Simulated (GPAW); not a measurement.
# Run report: CH$_{2}$F$_{2}$OS, property calculation

The run: property calculation of CH$_{2}$F$_{2}$OS. Method and program: LDA (PW92)/real-space grid, scalar-relativistic datasets (GPAW 26.7.0).

The geometry comes from this level: GFN2-xTB.

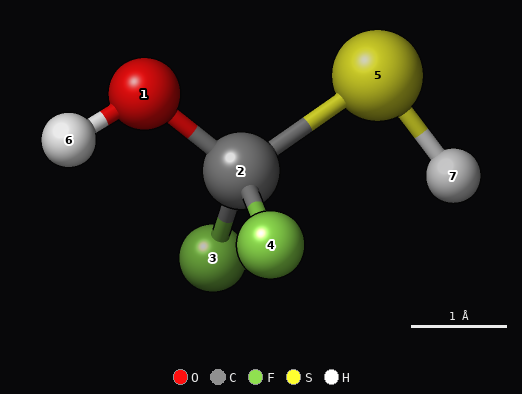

Figure 1. The input geometry (ball-and-stick view, seen at a tilt; atoms are numbered from 1 in the order of the input). Bond lengths as drawn: C–F 1.36 to 1.37 Å, C–O 1.33 Å, C–S 1.82 Å, H–O 0.97 Å and H–S 1.33 Å.

Key numbers:

- outcome: converged
- energy relative to the program's reference atoms: −39.0551 eV
- largest force: 0.968 eV/Å
- HOMO: −6.62 eV
- LUMO: −1.37 eV
- dipole moment: 0.88 D
- hardware: 1 thread of Arm Neoverse V1, 24 GiB of memory available, shared host
- wall time: 17 s
- peak memory: 0.66 GiB

Input file (calc.py):
```python
import numpy as np
from ase.io import read
from ase.units import Debye
from gpaw import GPAW

# Geometry
atoms = read("ch2f2os.sdf")
atoms.center(vacuum=4.5)

# GPAW settings
gpaw_calc = GPAW(mode="fd", xc="LDA", maxiter=100, h=0.2, txt="-")
atoms.calc = gpaw_calc

energy = atoms.get_potential_energy()
print(f"Energy: {energy:.5f} eV")
forces = atoms.get_forces()
print("Forces (eV/Ang)")
for symbol, f in zip(atoms.symbols, forces):
    print(f'{symbol:2} {f[0]:9.4f} {f[1]:9.4f} {f[2]:9.4f}')
dipole = atoms.get_dipole_moment() / Debye
print(f"Dipole = {np.linalg.norm(dipole):.3f} D")
homo, lumo = gpaw_calc.get_homo_lumo()
print(f"HOMO                    {homo:.3f} eV")
print(f"LUMO                    {lumo:.3f} eV")
print(f"Gap                     {lumo - homo:.3f} eV")
```

File ch2f2os.sdf:
```

     RDKit          3D

  7  6  0  0  0  0  0  0  0  0999 V2000
    0.0910   -0.2471    1.3722 O   0  0  0  0  0  0  0  0  0  0  0  0
    0.0456   -0.1189    0.0540 C   0  0  0  0  0  0  0  0  0  0  0  0
   -0.7306   -1.0789   -0.5285 F   0  0  0  0  0  0  0  0  0  0  0  0
    1.2648   -0.3249   -0.5242 F   0  0  0  0  0  0  0  0  0  0  0  0
   -0.5803    1.5401   -0.3503 S   0  0  0  0  0  0  0  0  0  0  0  0
    0.4130   -1.1199    1.6442 H   0  0  0  0  0  0  0  0  0  0  0  0
   -0.5035    1.3496   -1.6674 H   0  0  0  0  0  0  0  0  0  0  0  0
  2  1  1  0
  3  2  1  0
  4  2  1  0
  5  2  1  0
  6  1  1  0
  7  5  1  0
M  END
$$$$
```

Launch command:
```bash
python3 calc.py
```

Output:
```
__  _  _
 | _ |_)|_||  |
 |__||  | ||/\| - 26.7.0

units:  Angstrom and eV
cores:  1
OpenMP: False

Versions:
  Python: 3.12.14
  ASE:    3.29.0
  Numpy:  2.5.5
  Scipy:  1.18.1
  Libxc:  7.0.0

        _gpaw.cpython-312-aarch64-linux-gnu.so

Input parameters:
  mode=FD(),
  h=0.2,
  maxiter=100,
  xc=XC(name='LDA')

Diagonalizing LCAO Hamiltonian
Converting LCAO to fd mode
        .--------------------------.
       /|                          |
      / |                          |
     /  |                          |
    /   |                          |
   /    |                          |
  /     |                          |
 *      |                          |
 |      |                          |
 |      |                          |
 |      |        OH                |
 |      |        C                 |
 |      |      F H  F              |
 |      |                          |
 |      |                          |
 |      .--------------------------.
 |     /                          /
 |    /                          /
 |   /                          /
 |  /                          /
 | /                          /
 |/                          /
 *--------------------------*

Atoms  # Å, Bohr magnetons
|   | symbol |        x |        y |        z |    initial magnetic moments |
|---|--------|----------|----------|----------|-----------------------------|
| 0 |      O | 5.321600 | 5.372800 | 7.539600 | ( 0.0000,  0.0000,  0.0000) |
| 1 |      C | 5.276200 | 5.501000 | 6.221400 | ( 0.0000,  0.0000,  0.0000) |
| 2 |      F | 4.500000 | 4.541000 | 5.638900 | ( 0.0000,  0.0000,  0.0000) |
| 3 |      F | 6.495400 | 5.295000 | 5.643200 | ( 0.0000,  0.0000,  0.0000) |
| 4 |      S | 4.650300 | 7.160000 | 5.817100 | ( 0.0000,  0.0000,  0.0000) |
| 5 |      H | 5.643600 | 4.500000 | 7.811600 | ( 0.0000,  0.0000,  0.0000) |
| 6 |      H | 4.727100 | 6.969500 | 4.500000 | ( 0.0000,  0.0000,  0.0000) |

Unit cell  # Å
| periodic |         x |         y |         z |   lengths |    angles |
|----------|-----------|-----------|-----------|-----------|-----------|
|       no | 10.995400 |  0.000000 |  0.000000 | 10.995400 | 90.000000 |
|       no |  0.000000 | 11.660000 |  0.000000 | 11.660000 | 90.000000 |
|       no |  0.000000 |  0.000000 | 12.311600 | 12.311600 | 90.000000 |

Number of symmetries: 1
Symmetry operations  # r_c * U_cc + t_c -> r_c
|   | kind |            matrix            |
|---|------|------------------------------|
| 0 |  E   |  1, 0, 0,  0, 1, 0,  0, 0, 1 |

BZ-sampling:
  Number of BZ points: 1
  Number of IBZ points: 1

  Monkhorst-Pack size: [1, 1, 1]
  Monkhorst-Pack shift: [0, 0, 0]

K-points  # in reciprocal-cell coordinates
|   |                                coordinates |     weight |
|---|--------------------------------------------|------------|
| 0 | (  0.00000000,   0.00000000,   0.00000000) | 1.00000000 |

Uniform wave function grid shape: (np.int64(55), np.int64(59), np.int64(59))
Spin-components: 1 (collinear spins)
Bands:           22
Projectors:      31
Spin-degeneracy: 2
Datatype:        float64

  Storage: CPU
  Wave functions: 33_696_080 bytes (33_696_080 per core)

Parallelization:
  kpt:    1
  domain: 1
  band:   1

Density:
  Valence electrons: 32.0
  Components: 1
  Grid points: [56 60 60]
  Charge: 0.0  # |e|

Potential:
  Grid points: [56 60 60]

species:
  O:
    name:    Oxygen
    Z:       8.0
    valence: 6
    core:    2
    charge:  0.0  # [|e|]
    file:    O.LDA.gz
    compensation charges:
      type: gauss
      rc: 0.21  # [Å]
      lmax: 2
    cutoffs:
      filter: 1.17  # [Å]
      core: 0.83  # [Å]
    projectors
    | kind |    occ | energy [eV] | rcut [Å] |
    |------|--------|-------------|----------|
    |   2s |  2.000 |     -23.752 |    0.688 |
    |   2p |  4.000 |      -9.195 |    0.598 |
    |    s |        |       3.459 |    0.688 |
    |    p |        |      18.016 |    0.598 |
    |    d |        |       0.000 |    0.619 |

    Using partial waves for O as LCAO basis

  C:
    name:    Carbon
    Z:       6.0
    valence: 4
    core:    2
    charge:  0.0  # [|e|]
    file:    C.LDA.gz
    compensation charges:
      type: gauss
      rc: 0.20  # [Å]
      lmax: 2
    cutoffs:
      filter: 1.14  # [Å]
      core: 1.14  # [Å]
    projectors
    | kind |    occ | energy [eV] | rcut [Å] |
    |------|--------|-------------|----------|
    |   2s |  2.000 |     -13.639 |    0.635 |
    |   2p |  2.000 |      -5.414 |    0.635 |
    |    s |        |      13.573 |    0.635 |
    |    p |        |      21.797 |    0.635 |
    |    d |        |       0.000 |    0.635 |

    Using partial waves for C as LCAO basis

  F:
    name:    Fluorine
    Z:       9.0
    valence: 7
    core:    2
    charge:  0.0  # [|e|]
    file:    F.LDA.gz
    compensation charges:
      type: gauss
      rc: 0.20  # [Å]
      lmax: 2
    cutoffs:
      filter: 1.14  # [Å]
      core: 0.74  # [Å]
    projectors
    | kind |    occ | energy [eV] | rcut [Å] |
    |------|--------|-------------|----------|
    |   2s |  2.000 |     -29.647 |    0.635 |
    |   2p |  5.000 |     -11.293 |    0.635 |
    |    s |        |      -2.435 |    0.635 |
    |    p |        |      15.918 |    0.635 |
    |    d |        |       0.000 |    0.635 |

    Using partial waves for F as LCAO basis

  S:
    name:    Sulfur
    Z:       16.0
    valence: 6
    core:    10
    charge:  0.0  # [|e|]
    file:    S.LDA.gz
    compensation charges:
      type: gauss
      rc: 0.24  # [Å]
      lmax: 2
    cutoffs:
      filter: 1.77  # [Å]
      core: 1.66  # [Å]
    projectors
    | kind |    occ | energy [eV] | rcut [Å] |
    |------|--------|-------------|----------|
    |   3s |  2.000 |     -17.278 |    0.974 |
    |   3p |  4.000 |      -7.106 |    0.979 |
    |    s |        |       9.933 |    0.974 |
    |    p |        |      20.105 |    0.979 |
    |    d |        |       0.000 |    0.900 |

    Using partial waves for S as LCAO basis

  H:
    name:    Hydrogen
    Z:       1.0
    valence: 1
    core:    0
    charge:  0.0  # [|e|]
    file:    H.LDA.gz
    compensation charges:
      type: gauss
      rc: 0.15  # [Å]
      lmax: 2
    cutoffs:
      filter: 0.85  # [Å]
      core: 0.53  # [Å]
    projectors
    | kind |    occ | energy [eV] | rcut [Å] |
    |------|--------|-------------|----------|
    |   1s |  1.000 |      -6.353 |    0.476 |
    |    s |        |      20.858 |    0.476 |
    |    p |        |       0.000 |    0.476 |

    Using partial waves for H as LCAO basis

Reference energy: -19293.470051  # eV

eigensolver:
  PPCG
  Converge bands: occupied
  niter=2

density mixing:
  MSR1-Mixer
  Pratt-step length: 0.05
  Maximum mixing coefficient: 0.75
  Old densities: 10
  SVD Regularization: 0.005
  Good broyden scale: 1.0
  Trust region scale: 1.0
  Backstep threshold: 4.0
  History deletion threshold: 6.0
  Fourier metric: weight=20.0, sigma=0.015

occupation numbers:
  # Zero width

FastPoissonSolver using
    Stencil: 6*3+1=19 point O(h^6) finite-difference Laplacian
    FFT axes: []
    FST axes: [np.int64(0), np.int64(1), np.int64(2)]

xc functional:
  name: None
interpolation: tri-quintic # 5. degree polynomial

Initialization done in: 1.381 s

convergence criteria:
- Maximum [total energy] change in last 3 cyles: 0.0005 eV / valence electron
- Maximum integral of absolute [dens]ity change: 0.0001 electrons / valence electron
- Maximum integral of absolute [eigenst]ate change: 4e-08 eV^2 / valence electron
maximum number of iterations: 100

SCF iterations
|iter     |     time |      energy | eigst |  dens |
|---------|----------|-------------|-------|-------|
|iter:   1| 00:00:02 |  -41.165894 | +1.03 |       |
|iter:   2| 00:00:04 |  -40.810049 | -0.17 | -0.91 |
|iter:   3| 00:00:05 |  -39.093709 | +0.09 | -0.95 |
|iter:   4| 00:00:06 |  -39.058353 | -0.75 | -1.45 |
|iter:   5| 00:00:07 |  -39.055109 | -1.58 | -1.85 |
|iter:   6| 00:00:08 |  -39.054987c| -2.25 | -2.42 |
|iter:   7| 00:00:09 |  -39.055045c| -3.20 | -2.90 |
|iter:   8| 00:00:10 |  -39.055060c| -4.02 | -3.30 |
|iter:   9| 00:00:12 |  -39.055061c| -4.73 | -3.87 |
|iter:  10| 00:00:13 |  -39.055061c| -5.32 | -4.20c|
|iter:  11| 00:00:14 |  -39.055061c| -6.09 | -4.65c|
|iter:  12| 00:00:15 |  -39.055061c| -6.80 | -5.17c|
|iter:  13| 00:00:16 |  -39.055061c| -7.49c| -5.62c|

Converged in 13 steps
SCF loop duration: 14.856 s (1.143 s/step)
Energy contributions relative to reference atoms: (reference = -19293.470051)

Energy contributions:
  Kinetic:          46.364676
  Coulomb:         -48.719853
  Zero:              1.593286
  External:          0.000000
  Xc:              -38.293170
  Entropy:           0.000000
  Spinorbit:         0.000000
  ----------------------------
  Free energy:     -39.055061
  Extrapolated:    -39.055061

dipole moment: (0.056028, -0.152746, 0.085560)  # |e|*Ang

Fermi level: -3.991
Eigenvalues  # (at kpt = [0.000, 0.000, 0.000])
| band index |      eig [eV] | occ [0-2] |
|------------|---------------|-----------|
|          0 |       -32.225 |     2.000 |
|        ... |               |           |
|          8 |       -11.623 |     2.000 |
|          9 |       -10.844 |     2.000 |
|         10 |       -10.593 |     2.000 |
|         11 |       -10.037 |     2.000 |
|         12 |        -9.988 |     2.000 |
|         13 |        -8.817 |     2.000 |
|         14 |        -8.811 |     2.000 |
|         15 |        -6.616 |     2.000 |
|         16 |        -1.365 |     0.000 |
|         17 |        -0.986 |     0.000 |
|         18 |        -0.125 |     0.000 |
|         19 |         0.543 |     0.000 |
|         20 |         1.177 |     0.000 |
|         21 |         1.233 |     0.000 |

Gap: 5.251 eV
Transition (v -> c):
  (s=0, k=0, n=15, [0.00, 0.00, 0.00]) -> (s=0, k=0, n=16, [0.00, 0.00, 0.00])
No difference between direct/indirect transitions
vacuum-level: 0.000  # V
Energy: -39.05506 eV

Forces  # eV/Ang
|        x |        y |        z |
|----------|----------|----------|
| -0.26919 |  0.69131 |  0.41298 |  # O    0
| -0.02732 |  0.05909 | -0.96605 |  # C    1
| -0.35129 |  0.22779 |  0.21036 |  # F    2
|  0.17480 |  0.42148 |  0.17567 |  # F    3
|  0.03355 | -0.09701 |  0.91613 |  # S    4
|  0.14881 | -0.43371 | -0.09198 |  # H    5
|  0.08836 | -0.23208 | -0.53566 |  # H    6

Force computation time: 0.067  # s
Forces (eV/Ang)
O    -0.2692    0.6913    0.4130
C    -0.0273    0.0591   -0.9661
F    -0.3513    0.2278    0.2104
F     0.1748    0.4215    0.1757
S     0.0336   -0.0970    0.9161
H     0.1488   -0.4337   -0.0920
H     0.0884   -0.2321   -0.5357
Dipole = 0.883 D
HOMO                    -6.616 eV
LUMO                    -1.365 eV
Gap                     5.251 eV
```

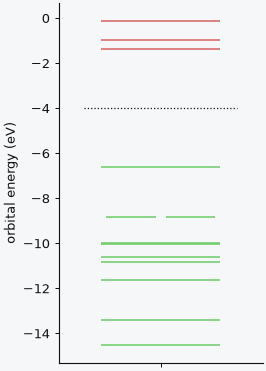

Figure 2. Orbital energies near the frontier; the dotted line parts filled from empty levels, and levels within 0.02 eV of each other stand side by side. Highest filled −6.62 eV, lowest empty −1.37 eV, 5.25 eV apart.
